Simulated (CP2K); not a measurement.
**C3H5Cl (allyl chloride) at MNDO**

Aim: the vertical ionisation energy of C3H5Cl (allyl chloride) at MNDO, from 2 runs. Input form: an ASE script.

The results are computed with CP2K 2026.2.

4 further runs of the same task are left out: 4 set aside as unsound or not needed.

## (1) The system as given

C3H5Cl has 9 atoms, charge 0, and is taken as a singlet. SMILES: `C=CCCl`. Geometry: relaxed at GFN2-xTB. This is one conformer, not always the lowest.

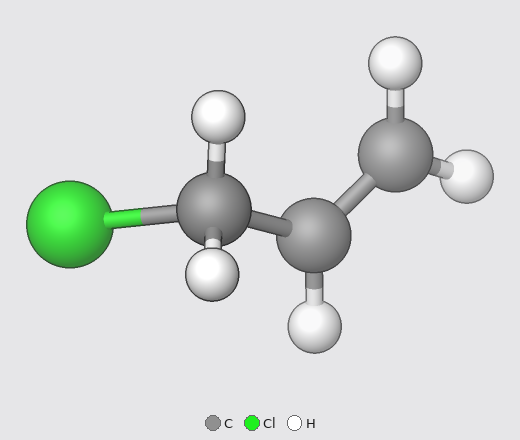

Viewed from a chosen angle; carbon grey, chlorine green, hydrogen white.

## (2) Energy and forces at MNDO

Input file job.py:

```python
import numpy as np
from ase import Atoms
from ase.calculators.cp2k import CP2K

atoms = Atoms(['C', 'C', 'C', 'Cl', 'H', 'H', 'H', 'H', 'H'],
              positions=[(-0.302220, 1.308180, -0.456630),
                         (0.379950, 0.180650, -0.372400),
                         (0.088520, -0.887550, 0.619870),
                         (-0.420340, -2.385870, -0.239580),
                         (-0.065220, 2.061350, -1.187710),
                         (-1.120090, 1.527530, 0.209810),
                         (1.192540, -0.030220, -1.053630),
                         (-0.728120, -0.614430, 1.286390),
                         (0.974970, -1.159640, 1.193890)])
atoms.set_cell([18.3, 20.4, 18.5])
atoms.center()
cp2k_input = """
&FORCE_EVAL
 METHOD Quickstep
 &DFT
  &QS
   METHOD MNDO
   EPS_DEFAULT 1.0E-10
   &SE
    &COULOMB
     CUTOFF [angstrom] 50
     RC_RANGE [angstrom] 0
    &END COULOMB
    &EXCHANGE
     CUTOFF [angstrom] 50
     RC_RANGE [angstrom] 0
    &END EXCHANGE
   &END SE
  &END QS
  &POISSON
   PERIODIC NONE
   POISSON_SOLVER ANALYTIC
  &END POISSON
  &SCF
   SCF_GUESS ATOMIC
   EPS_SCF 1.0E-06
   MAX_SCF 100
   ADDED_MOS 8
   &DIAGONALIZATION
    ALGORITHM STANDARD
   &END DIAGONALIZATION
   &MIXING
    METHOD DIRECT_P_MIXING
    ALPHA 0.4
   &END MIXING
  &END SCF
  # extra output
  &PRINT
   &MOMENTS
    PERIODIC F
    REFERENCE COM
    MAX_MOMENT 1
   &END MOMENTS
   &MO ON
    ENERGIES T
    OCCUPATION_NUMBERS T
    NDIGITS 6
    &EACH
     QS_SCF 0
    &END EACH
    ADD_LAST NUMERIC
   &END MO
   &HIRSHFELD OFF
   &END HIRSHFELD
  &END PRINT
 &END DFT
 &SUBSYS
 &END SUBSYS
&END FORCE_EVAL
"""
calculator = CP2K(command="cp2k.psmp -s", label="molecule", inp=cp2k_input, basis_set=None, basis_set_file=None, potential_file=None, pseudo_potential=None, xc=None, cutoff=None, max_scf=None, charge=None, uks=False,
            force_eval_method=None, print_level="LOW", poisson_solver=None, stress_tensor=False)
atoms.calc = calculator
e = atoms.get_potential_energy()
f = atoms.get_forces()
print(f"energy = {e:.6f} eV")
print("forces (eV/angstrom):")
for s, v in zip(atoms.get_chemical_symbols(), f):
    print(f"{s:2s} {v[0]:10.5f} {v[1]:10.5f} {v[2]:10.5f}")
```

On the command line:

```
OMP_NUM_THREADS=1 python job.py
```

The log of the run:

```text
energy = -809.054059 eV
forces (eV/angstrom):
C    -0.40507    0.83767   -0.07516
C     0.47563   -0.99085    0.12483
C     0.11009   -0.13309   -0.53146
Cl   -0.16096   -0.35818   -0.08956
H    -0.02317    0.50798   -0.32081
H    -0.48157    0.41099    0.17843
H     0.48123   -0.09463   -0.32122
H    -0.52602   -0.01514    0.59762
H     0.52984   -0.16476    0.43734
```

molecule.out, cut to the lines that bear on the results:

```text
CP2K| version string:                                       CP2K version 2026.2
[...]
 GLOBAL| Method name                                                        CP2K
[...]
 GLOBAL| Run type                                                   ENERGY_FORCE
[...]
 *** WARNING in qs_kind_types.F:2264 :: Information provided in the input ***
 *** file regarding BASIS for KIND <C> will be ignored!                   ***
 *** WARNING in qs_kind_types.F:2264 :: Information provided in the input ***
 *** file regarding BASIS for KIND <Cl> will be ignored!                  ***
 *** WARNING in qs_kind_types.F:2264 :: Information provided in the input ***
 *** file regarding BASIS for KIND <H> will be ignored!                   ***
[...]
                             - Atoms:                                          9
[...]
                             - Spherical basis functions:                     21
[...]
 Number of electrons:                                                         24
[...]
     1 P_Mix/Diag. 0.40E+00    0.0     0.66578824       -23.6672818980 -2.37E+01
[...]
    16 DIIS/Diag.  0.29E-06    0.0     0.00000093       -29.7321908851 -1.70E-11
  *** SCF run converged in    16 steps ***
  Core-core repulsion energy [eV]:                           1419.67939725419228
  Core Hamiltonian energy [eV]:                             -1284.29876733436367
  Two-electron integral energy [eV]:                        -1888.86937797931091
  Electronic energy [eV]:                                   -2228.73345632401924
  Total energy [eV]:                                         -809.05405906982685
  Atomic reference energy [eV]:                               808.93624574167529
  Heat of formation [kcal/mol]:                                -2.71684010432813
[...]
 SE_DIPOLE| Moment [Debye]         -0.48389119      -2.06242946      -0.78754454
 SE_DIPOLE| Derivative [a.u.]       0.00000000       0.00000000       0.00000000
 ENERGY| Total FORCE_EVAL ( QS ) energy [hartree]            -29.732190885063559
[...]
```

Wall time 1.4 s (1 thread of Arm Neoverse N1, shared host); peak memory 0.14 GiB.

## (3) The doublet cation

Input file run.py:

```python
import numpy as np
from ase import Atoms
from ase.calculators.cp2k import CP2K

atoms = Atoms(['C', 'C', 'C', 'Cl', 'H', 'H', 'H', 'H', 'H'],
              positions=[(-0.302220, 1.308180, -0.456630),
                         (0.379950, 0.180650, -0.372400),
                         (0.088520, -0.887550, 0.619870),
                         (-0.420340, -2.385870, -0.239580),
                         (-0.065220, 2.061350, -1.187710),
                         (-1.120090, 1.527530, 0.209810),
                         (1.192540, -0.030220, -1.053630),
                         (-0.728120, -0.614430, 1.286390),
                         (0.974970, -1.159640, 1.193890)])
atoms.set_cell([18.3, 20.4, 18.5])
atoms.center()
cp2k_input = """
&FORCE_EVAL
   METHOD QS
   &DFT
      CHARGE 1
      MULTIPLICITY 2
      SPIN_POLARIZED T
      ! Quickstep
      &QS
         METHOD MNDO
         EPS_DEFAULT 1.0E-10
         &SE
            &COULOMB
               CUTOFF [angstrom] 50
               RC_RANGE [angstrom] 0
            &END COULOMB
            &EXCHANGE
               CUTOFF [angstrom] 50
               RC_RANGE [angstrom] 0
            &END EXCHANGE
         &END SE
      &END QS
      ! no periodic images
      &POISSON
         PERIODIC NONE
         POISSON_SOLVER ANALYTIC
      &END POISSON
      ! self-consistent field
      &SCF
         SCF_GUESS ATOMIC
         EPS_SCF 1.0E-06
         MAX_SCF 40
         &OT
            MINIMIZER DIIS
            PRECONDITIONER FULL_SINGLE_INVERSE
         &END OT
         &OUTER_SCF
            EPS_SCF 1.0E-06
            MAX_SCF 5
         &END OUTER_SCF
      &END SCF
      ! extra output
      &PRINT
         &MOMENTS
            PERIODIC F
            REFERENCE COM
            MAX_MOMENT 1
         &END MOMENTS
         &MO_CUBES
            NLUMO 3
            NHOMO -1
            WRITE_CUBE F
         &END MO_CUBES
         &HIRSHFELD OFF
         &END HIRSHFELD
      &END PRINT
   &END DFT
   ! atoms, cell and kinds
   &SUBSYS
   &END SUBSYS
&END FORCE_EVAL
"""
cp2k = CP2K(command="cp2k.psmp -s", label="gas", inp=cp2k_input, basis_set=None, basis_set_file=None, potential_file=None, pseudo_potential=None, xc=None, cutoff=None, max_scf=None, charge=None, uks=False,
            force_eval_method=None, print_level="LOW", poisson_solver=None, stress_tensor=False)
atoms.calc = cp2k
print("E / eV:", round(atoms.get_potential_energy(), 6))
forces = atoms.get_forces()
print(np.array2string(forces, precision=5, suppress_small=True))
print("largest force / (eV/A): %.4f" % np.linalg.norm(forces, axis=1).max())
```

On the command line:

```
OMP_NUM_THREADS=1 python run.py
```

The log of the run:

```text
E / eV: -798.839981
[[-3.35025  5.75772 -0.45211]
 [ 3.32495 -6.27772  0.6286 ]
 [-0.36158 -0.82882 -0.59861]
 [ 0.09921  0.33595  0.01657]
 [ 0.05034  0.75812 -0.56322]
 [-0.73811  0.47241  0.37575]
 [ 0.7671  -0.168   -0.5964 ]
 [-0.54058  0.06687  0.68124]
 [ 0.74892 -0.11654  0.5082 ]]
largest force / (eV/A): 7.1316
```

gas.out, cut to the lines that bear on the results:

```text
CP2K| version string:                                       CP2K version 2026.2
[...]
 GLOBAL| Method name                                                        CP2K
[...]
 GLOBAL| Run type                                                   ENERGY_FORCE
[...]
 *** WARNING in qs_kind_types.F:2264 :: Information provided in the input ***
 *** file regarding BASIS for KIND <C> will be ignored!                   ***
 *** WARNING in qs_kind_types.F:2264 :: Information provided in the input ***
 *** file regarding BASIS for KIND <Cl> will be ignored!                  ***
 *** WARNING in qs_kind_types.F:2264 :: Information provided in the input ***
 *** file regarding BASIS for KIND <H> will be ignored!                   ***
[...]
                             - Atoms:                                          9
[...]
                             - Spherical basis functions:                     21
[...]
 Number of electrons:                                                         12
[...]
     1 OT DIIS     0.80E-01    0.0     0.18263981       -24.6898695499 -2.47E+01
[...]
    32 OT DIIS     0.80E-01    0.0     0.00000060       -29.3568304205 -3.57E-10
  *** SCF run converged in    32 steps ***
  Core-core repulsion energy [eV]:                           1419.67939725419228
  Core Hamiltonian energy [eV]:                             -1247.83749824779898
  Two-electron integral energy [eV]:                        -1941.36376078277499
  Electronic energy [eV]:                                   -2218.51937863918647
  Total energy [eV]:                                         -798.83998138499408
  Atomic reference energy [eV]:                               808.93624574167529
  Heat of formation [kcal/mol]:                               232.82540556745880
[...]
 SE_DIPOLE| Moment [Debye]         -1.27585828      -8.28127234       0.29571032
 SE_DIPOLE| Derivative [a.u.]       0.00000000       0.00000000       0.00000000
 *** WARNING in qs_scf_post_se.F:140 :: Printing of MO cube files not ***
 *** implemented for Semi-Empirical method.                           ***
 ENERGY| Total FORCE_EVAL ( QS ) energy [hartree]            -29.356830420575015
[...]
```

It took 2.9 s on 1 thread of Arm Neoverse N1, shared host; peak memory 0.14 GiB.

## (4) What came out

Level: MNDO.

```
                                          quantity           value
                      singlet C3H5Cl: total energy    -29.73219 Eh
                     singlet C3H5Cl: dipole moment          2.26 D
                       singlet C3H5Cl: HOMO energy       -10.60 eV
                       singlet C3H5Cl: LUMO energy         0.32 eV
                     singlet C3H5Cl: HOMO–LUMO gap        10.92 eV
                 singlet C3H5Cl: heat of formation   -2.7 kcal/mol
                      doublet cation: total energy    -29.35683 Eh
                 doublet cation: heat of formation  232.8 kcal/mol
vertical ionisation energy (to the doublet cation)       10.214 eV
```

Removing an electron at fixed nuclei costs 10.21 eV (986 kJ/mol).
